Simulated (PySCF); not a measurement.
C₄H₁₅BN₂Si

Input

```
{"job": {"kind": "nmr", "xc": "PBE0", "basis": "pcSseg-1"}, "charge": 0, "multiplicity": 1}
C      3.563519    -0.014919    -0.530998
Si     1.755805    -0.588558    -0.601209
C      0.700039     0.318393     0.683335
B     -0.874051    -0.074367     0.828716
N     -0.934754    -1.710713     0.996226
C     -1.762183     0.228618    -0.525014
C     -2.326086     1.592654    -0.492733
N     -3.560441     1.787866    -0.337373
H      4.188618    -0.606596    -1.193183
H      3.970715    -0.104553     0.472090
H      3.659671     1.024645    -0.831298
H      1.272839    -0.442049    -1.983627
H      1.746137    -2.053563    -0.321902
H      0.763081     1.386197     0.463055
H      1.195353     0.209977     1.654528
H     -1.377542     0.358348     1.818912
H     -0.354356    -1.990036     1.780246
H     -0.574163    -2.128119     0.144181
H     -1.896945    -1.995166     1.150072
H     -1.135119     0.130261    -1.412234
H     -2.599391    -0.467162    -0.609664
H     -1.582300     2.400478    -0.580634
H     -3.843201     2.765348    -0.288477
```

Command:

```sh
OMP_NUM_THREADS=1 python probes_run.py task.json out
```

Geometry: GFN2-xTB.

Level of theory: PySCF 2.14.0, PBE0/pcSseg-1, SCF density, gas phase, non-relativistic.

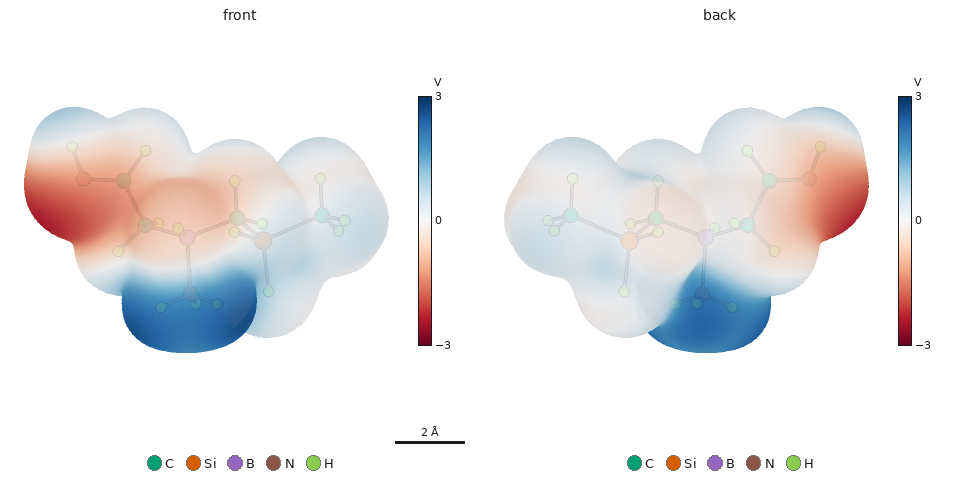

Figure 1. The electrostatic potential painted on the density surface at 0.002 e/bohr³, seen from the front and from behind; the colour scale runs from red (negative) to blue (positive).

> Where is the surface potential most negative and most positive?

The most negative region (about −2.4 V, or −55 kcal/mol for a unit charge) lies over N8, the most positive (about +2.6 V, or +60 kcal/mol for a unit charge) over H17 and H19. N8 is a likely acceptor of a hydrogen bond.

> How polar is the molecule by this calculation?

Its dipole moment is 4.10 D.

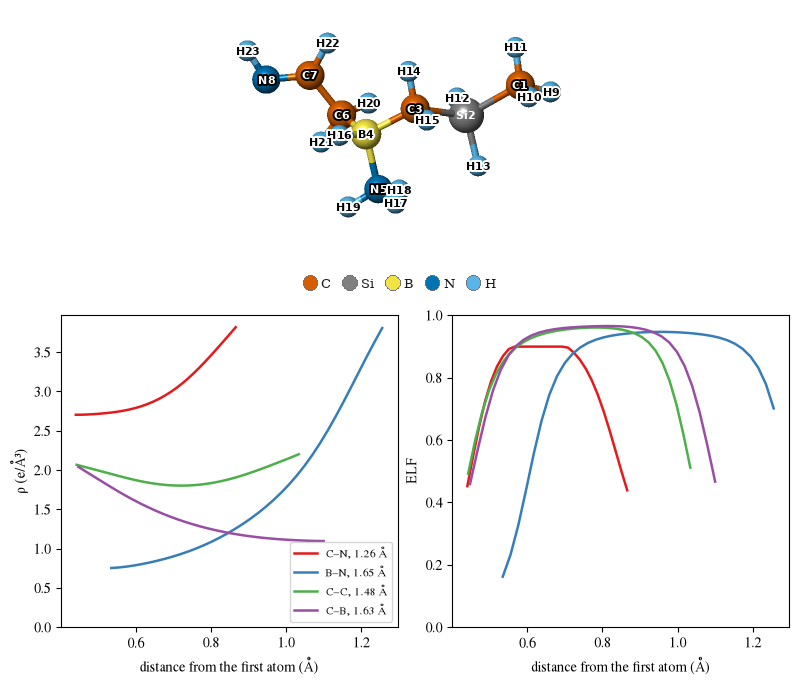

Figure 2. Electron density and electron localisation function along straight lines between neighbouring atoms. The curves leave out the atomic cores. The structure is drawn too.

> What kind of bonding do the profiles show?

C–N (1.26 Å): ρ at the midpoint is about 2.8 e/Å³; the ELF peaks at about 0.90 between the atoms: a short, multiple covalent bond.
B–N (1.65 Å): ρ at the midpoint is about 1.1 e/Å³; the ELF peaks at about 0.95 between the atoms, as expected for a polar covalent bond.
C–C (1.48 Å): ρ is about 1.8 e/Å³ halfway; the ELF peaks at about 0.95 between the atoms, as expected for a shared electron pair.
C–B (1.63 Å): ρ at the midpoint is about 1.2 e/Å³; the ELF peaks at about 0.95 between the atoms, as expected for localised, covalent bonding.

The PBE0/pcSseg-1 NMR shielding run behind this (23 atoms in its input) took 39 s (wall time) on one thread of Intel Xeon 6975P-C, with a peak memory of 0.98 GiB. The host was shared, so the time is rough.
